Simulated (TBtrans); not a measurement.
# Conductance against thickness: layers of AlAs(001), As-terminated, between Al(100) leads

Runs of layers of AlAs(001), As-terminated, between Al(100) leads, by PBE in SIESTA and TBtrans, DZP basis; each point is a run of its own. Both spins are treated alike. The vertical scale is logarithmic.

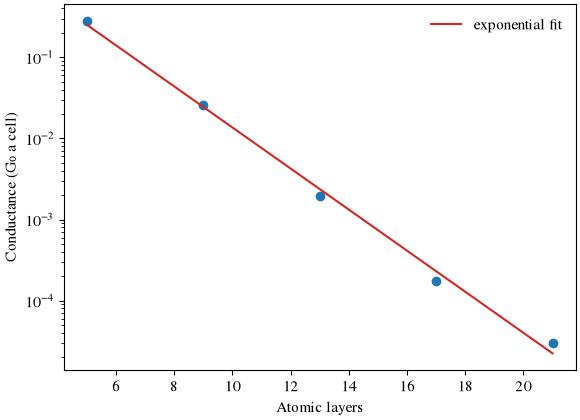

The conductance falls by a factor e for every 1.72 layers, which is a decay of β = 0.58 per layer.

| Atomic layers | Conductance (G₀ a cell) |
| --- | --- |
| 5 | 0.282 |
| 9 | 0.0261 |
| 13 | 0.00194 |
| 17 | 0.000176 |
| 21 | 2.98 × 10⁻⁵ |

Unless a measurement is named, the values are calculated.

Wall times in the study that this comes from, which may hold more runs than are used here (TBtrans, transmission, PBE, k-mesh 6×6×2, basis DZP), all on 4 MPI ranks of Arm Neoverse V1, shared host:

| formula | atoms | transverse mesh | wall time |
| --- | --- | --- | --- |
| Al28As3 | 31 | 12×12 | 2.2 min |
| Al6As | 35 | 12×12 | 2.3 min |
| Al32As7 | 39 | 12×12 | 2.5 min |
| Al34As9 | 43 | 12×12 | 2.8 min |
| Al36As11 | 47 | 8×8 | 79 s |

Each time is that of one step. Some steps read the files of earlier runs, which need not all be listed here.
